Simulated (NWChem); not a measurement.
# C2H5OP (SMILES O=[PH]1CC1) at 4 levels

Wanted: a comparison of 4 runs (HF/STO-3G, HF/3-21G, B3LYP/6-31G*) of C2H5OP. 

Program for the calculation: NWChem 7.3.0.

### 1 Starting point

C2H5OP has 9 atoms, charge 0, and is taken as a singlet. As SMILES, `O=[PH]1CC1`. The shape is that of a GFN2-xTB optimisation.

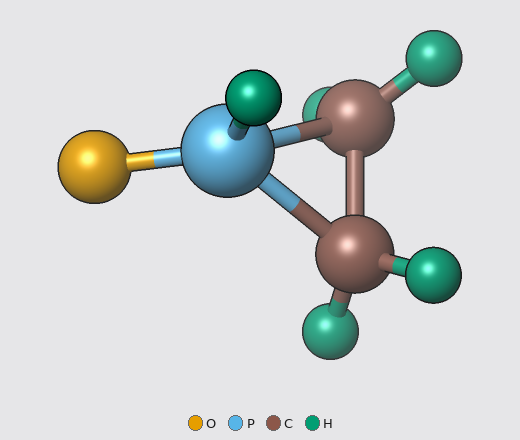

Viewed from a chosen angle; oxygen amber, phosphorus blue, carbon brown, hydrogen teal.

### 2 Energy and gradient at HF/STO-3G (run 1)

File mymol.nw:

```
start mymol
title "C2H5OP hf"
memory total 2200 mb
charge 0

geometry units bohr noautosym nocenter noautoz
 O  -1.45047818 -0.67347949 -4.04580915
 P  -0.84831695  0.69356728 -1.71929173
 C   1.76638370 -0.04816912  0.32291640
 C  -0.91218970 -0.67911088  1.39038489
 H  -1.40293267  3.23751659 -1.59515562
 H   2.91267267 -1.65766776 -0.20197393
 H   2.80320084  1.40126972  1.31247149
 H  -1.37320728 -2.66740512  1.51353834
 H  -1.49513241  0.39347877  3.02291929
end

basis spherical bse
 * library STO-3G
end

scf
 thresh 1e-08
 maxiter 80
end

task scf gradient
```

Started as:

```console
$ nwchem mymol.nw > mymol.out
```

What it wrote:

```text
[...]
  functions       =    29
[...]
  wavefunction    = RHF
[...]
         Total SCF energy =   -488.291271475779
      One-electron energy =  -1019.572360594587
      Two-electron energy =    358.237220887571
 Nuclear repulsion energy =    173.043868231237
        Time for solution =      1.1s
[...]
                         RHF ENERGY GRADIENTS
    atom               coordinates                        gradient
                 x          y          z           x          y          z
   1 O      -1.450478  -0.673479  -4.045809    0.031301   0.065689   0.117696
   2 P      -0.848317   0.693567  -1.719292   -0.031012  -0.050174  -0.108006
   3 C       1.766384  -0.048169   0.322916    0.008963  -0.000285  -0.001208
   4 C      -0.912190  -0.679111   1.390385   -0.006525  -0.003868   0.004780
   5 H      -1.402933   3.237517  -1.595156   -0.002933  -0.005546  -0.010503
   6 H       2.912673  -1.657668  -0.201974   -0.000072  -0.002116  -0.002122
   7 H       2.803201   1.401270   1.312471   -0.001237  -0.001086   0.001218
   8 H      -1.373207  -2.667405   1.513538   -0.000524  -0.002361  -0.001770
   9 H      -1.495132   0.393479   3.022919    0.002038  -0.000251  -0.000085
[...]
```

Run time: 1.9 s. Hardware: 1 thread of AMD EPYC 9R45 (Zen 5), shared host; peak memory 0.1 GiB.

### 3 Energy and forces at HF/3-21G (run 2)

File calc.xyz:

```xyz
9

O     -0.767560    -0.356390    -2.140950
P     -0.448910     0.367020    -0.909810
C      0.934730    -0.025490     0.170880
C     -0.482710    -0.359370     0.735760
H     -0.742400     1.713220    -0.844120
H      1.541320    -0.877200    -0.106880
H      1.483390     0.741520     0.694530
H     -0.726670    -1.411530     0.800930
H     -0.791190     0.208220     1.599660
```

File calc.nw:

```
start calc
memory stack 880 mb heap 220 mb global 1100 mb

geometry noautosym nocenter noautoz
   load format xyz calc.xyz
end

basis "ao basis" spherical bse
   * library 3-21G
end

scf
   singlet
   rhf
   thresh 1e-08
   maxiter 80
end

task scf gradient
```

Started as:

```console
$ nwchem calc.nw > calc.out
```

What it wrote:

```text
[...]
  functions       =    50
[...]
  wavefunction    = RHF
[...]
         Total SCF energy =   -491.531676963305
      One-electron energy =  -1020.144347131864
      Two-electron energy =    355.568789517774
 Nuclear repulsion energy =    173.043880650785
        Time for solution =      1.3s
[...]
                         RHF ENERGY GRADIENTS
    atom               coordinates                        gradient
                 x          y          z           x          y          z
   1 O      -1.450478  -0.673479  -4.045809    0.032980   0.060117   0.118536
   2 P      -0.848317   0.693567  -1.719292   -0.028085  -0.050848  -0.100910
   3 C       1.766384  -0.048169   0.322916   -0.019111   0.000885  -0.006558
   4 C      -0.912190  -0.679111   1.390385    0.007671   0.007303  -0.017357
   5 H      -1.402933   3.237516  -1.595156    0.001535  -0.009121  -0.001449
   6 H       2.912672  -1.657668  -0.201974    0.003233  -0.004487  -0.001260
   7 H       2.803201   1.401270   1.312471    0.001995   0.001010   0.003976
   8 H      -1.373207  -2.667405   1.513538   -0.001186  -0.005657   0.000638
   9 H      -1.495132   0.393479   3.022919    0.000968   0.000799   0.004384
[...]
```

It took 2 s on 1 thread of AMD EPYC 9R45 (Zen 5), shared host; peak memory 0.1 GiB.

Run 3 isn't shown in full; the table further down has it.

### 4 Energy and gradient at B3LYP/6-31G(d) (spherical functions) (run 4)

File c2h5op.nw:

```
start c2h5op
title "C2H5OP B3LYP"
memory stack 880 mb heap 220 mb global 1100 mb

geometry units angstrom noautosym nocenter noautoz
 O       -0.767560      -0.356390      -2.140950
 P       -0.448910       0.367020      -0.909810
 C        0.934730      -0.025490       0.170880
 C       -0.482710      -0.359370       0.735760
 H       -0.742400       1.713220      -0.844120
 H        1.541320      -0.877200      -0.106880
 H        1.483390       0.741520       0.694530
 H       -0.726670      -1.411530       0.800930
 H       -0.791190       0.208220       1.599660
end

basis spherical bse
 O library 6-31G*
 P library 6-31G*
 C library 6-31G*
 H library 6-31G*
end

dft
 xc b3lyp
 mult 1
 grid xfine
 convergence energy 1e-08
 iterations 100
 mulliken
end

task dft gradient
```

Started as:

```console
$ nwchem c2h5op.nw > c2h5op.out
```

What it wrote:

```text
[...]
          Wavefunction type:  closed shell.
          No. of atoms     :     9
          No. of electrons :    40
[...]
          Charge           :     0
          Spin multiplicity:     1
[...]
          AO basis - number of functions:    70
[...]
              XC Information
              --------------
                         B3LYP Method XC Potential
                     Hartree-Fock (Exact) Exchange  0.200
                        Slater Exchange Functional  0.800 local
                    Becke 1988 Exchange Functional  0.720 non-local
              Lee-Yang-Parr Correlation Functional  0.810
                  VWN I RPA Correlation Functional  0.190 local
[...]
 d= 0,ls=0.0,diis     1   -495.6261714375 -6.69D+02  3.87D-02  9.84D-01     1.8
[...]
 d= 0,ls=0.0,diis    11   -495.7480397735 -3.15D-10  1.31D-07  5.75D-11    16.0
         Total DFT energy =     -495.748039773542
      One electron energy =    -1024.637331354241
           Coulomb energy =      400.549432452553
    Exchange-Corr. energy =      -44.704021522638
 Nuclear repulsion energy =      173.043880650785
[...]
      Total Density - Mulliken Population Analysis
     ---------------------------------------------
    Atom       Charge   Shell Charges
 -----------   ------   -------------------------------------------------------
    1 O    8     8.53   2.00  0.93  2.87  0.94  1.77  0.03
    2 P   15    14.29   2.00  2.00  5.97  1.08  2.29  0.19  0.37  0.39
    3 C    6     6.47   2.00  0.67  2.11  0.64  1.02  0.03
    4 C    6     6.47   2.00  0.67  2.11  0.64  1.02  0.03
    5 H    1     1.00   0.53  0.48
    6 H    1     0.80   0.52  0.28
    7 H    1     0.82   0.53  0.29
    8 H    1     0.80   0.52  0.28
    9 H    1     0.82   0.53  0.29
[...]
  wavefunction    = closed shell
[...]
```

Wall time 20 s (1 thread of AMD EPYC 9R45 (Zen 5), shared host); peak memory 0.14 GiB.

### 5 The series

```tsv
run	level	Cartesian functions	iteration cap	energy (Eh)	dipole moment (D)	HOMO energy (eV)	LUMO energy (eV)	wall time
1	HF/STO-3G	no	80	-488.291271	3.19	-5.99	10.07	1.9 s
2	HF/3-21G	no	80	-491.531677	4.40	-9.91	5.50	2 s
3	B3LYP/6-31G* (Cartesian functions)	yes	100	-495.753252	–	–	–	21 s
4	B3LYP/6-31G* (spherical functions)	no	100	-495.748040	3.81	-6.77	1.12	20 s
```

### 6 Summary of results

| quantity | value |
| --- | --- |
| run 4: total energy | -495.74804 Eh |
| run 4: dipole moment | 3.81 D |
| run 4: HOMO energy | -6.77 eV |
| run 4: LUMO energy | 1.12 eV |
| run 4: HOMO–LUMO gap | 7.88 eV |
| run 4: largest force on an atom | 2.222 eV/Å |

Over runs 1, 2, 4 the dipole moment (its size) runs from 3.19 D (HF/STO-3G) to 4.40 D (HF/3-21G). Over runs 1, 2, 4 the HOMO–LUMO gap runs from 7.88 eV (B3LYP/6-31G*) to 16.06 eV (HF/STO-3G). The two ends differ in method and basis. In run 1 the basis is minimal, so the values are rough. All runs together took 45 s, the longest 21 s.
